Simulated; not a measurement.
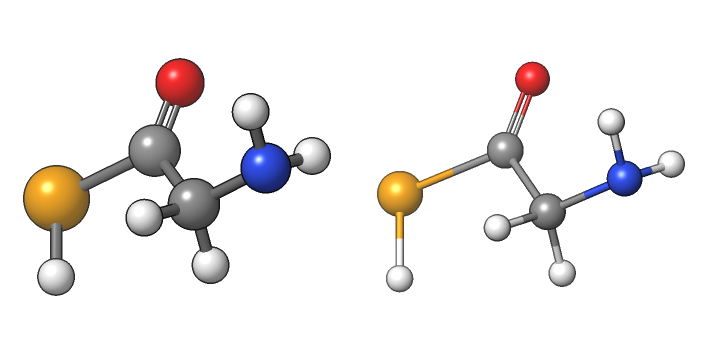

Two views of one molecule. Colours: nitrogen blue, carbon grey, oxygen red, selenium orange, hydrogen white.

The computed structure is the end point of a PBE0-D4/def2-TZVP optimisation. No frequency run is at hand to confirm it as a minimum.

Description:

The molecule is C2H5NOSe. As SMILES it reads `NCC(=O)[SeH]`. It has no ring. Among its groups: primary amine. This geometry has Cs symmetry. Coordination: 1 N trigonal pyramidal; 1 C tetrahedral; 1 C trigonal planar; 1 Se bent.

More results for the same structure follow; atom numbers are the same in all pictures, views and colours differ.

Geometry

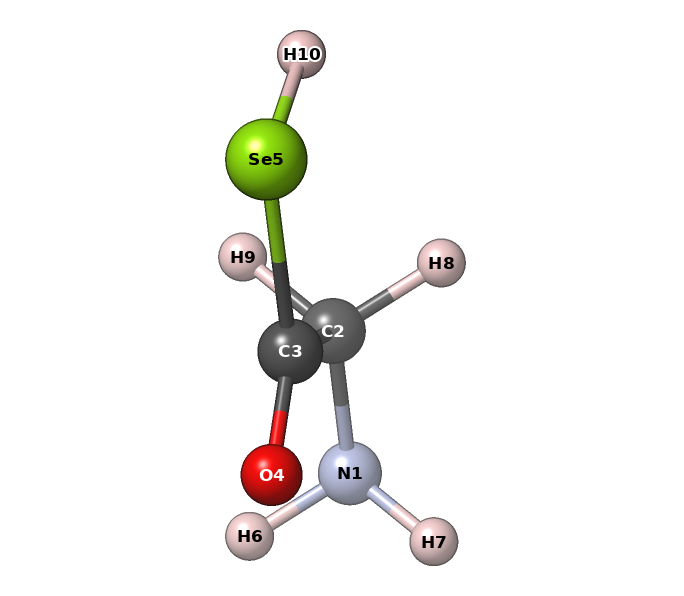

C2 lies behind C3. The molecule seen a little off the C3–C2 bond, C3 in front. Atoms fade into the background with distance from the viewer. No frequency run is at hand to confirm it as a minimum.

**What is the torsion angle Se5–C3–C2–N1? The sign is positive where the front bond must turn clockwise to cover the back bond.**

180°, antiperiplanar (anti).

Electronic properties

No frequency run is at hand to confirm it as a minimum. Properties computed with RKS PBE0-D4/def2-TZVPP.

Predict the main results.

- HOMO energy (Kohn–Sham orbital): −7.22 eV
- LUMO energy (Kohn–Sham orbital): −0.76 eV
- HOMO–LUMO gap: 6.46 eV
- dispersion correction: −17.5 kJ/mol

Dipole moment

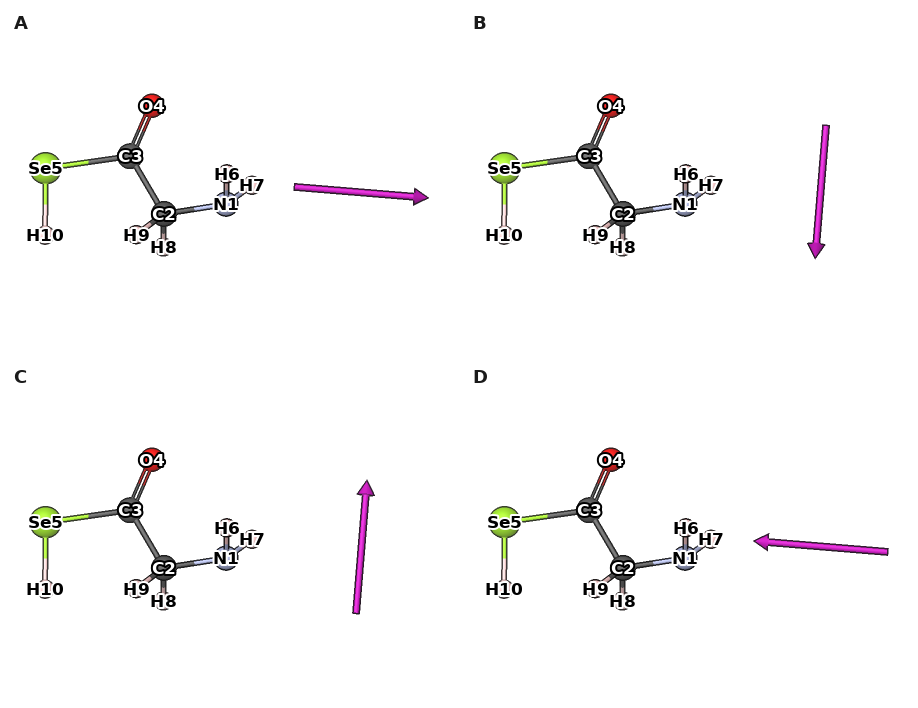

The same molecule four times, each with an arrow. No frequency run is at hand to confirm it as a minimum. Method: RKS ωB97M-V/def2-TZVPP.

**Which arrow points along the dipole moment, from the negative to the positive end?**

B. The dipole moment is 1.75 D; it points from the side of O4 to the side of H8, H9, H10 (the outermost atoms at the two ends).

Charges

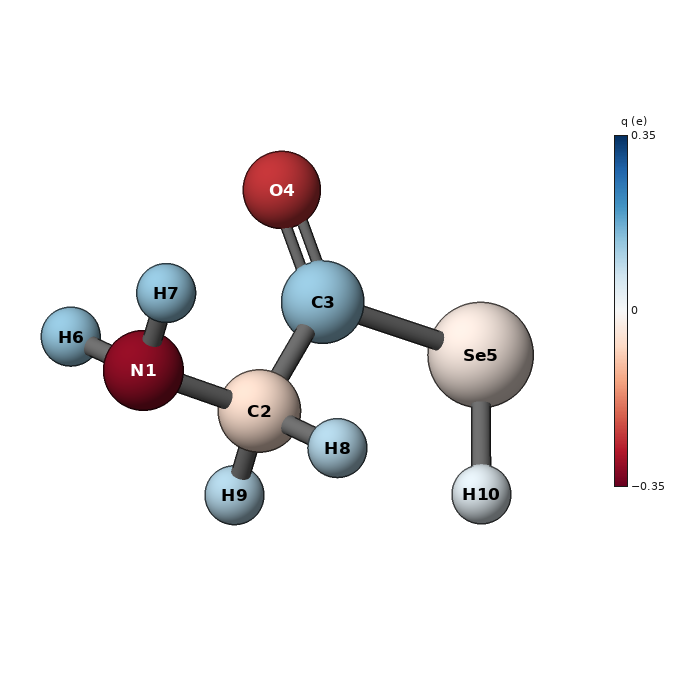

Atoms are coloured by their Mulliken charges. No frequency run is at hand to confirm it as a minimum. Properties computed with RKS B3LYP-D4/def2-TZVPP.

**Which atom carries the highest charge (most positive or least negative)?**

C3, H6, H7 (0.13 e).

**And the lowest?**

N1 (−0.31 e).

List the Mulliken charges.

```tsv
atom	value (e)
N1	−0.31
C2	−0.06
C3	0.13
O4	−0.25
Se5	−0.03
H6	0.13
H7	0.13
H8	0.10
H9	0.10
H10	0.04
```

Mulliken values depend strongly on the basis set and can even reverse the polarity of a bond.

Wall-clock times with 10 atoms in the input: PBE0-D4/def2-TZVPP single point, 3.5 s; B3LYP-D4/def2-TZVPP single point, 5.5 s; wB97M-V/def2-TZVPP single point, 13 s; PBE0-D4/def2-TZVP relaxation, 41 s. They ran on 4 threads of Arm Neoverse V1. Launch command: `dft run in.yaml --threads 4 --pin off --events-out ev --progress --plain --max-ram 10444MiB`. Each time covers all that its run computed. The hosts were shared with other jobs. The program was a development build.
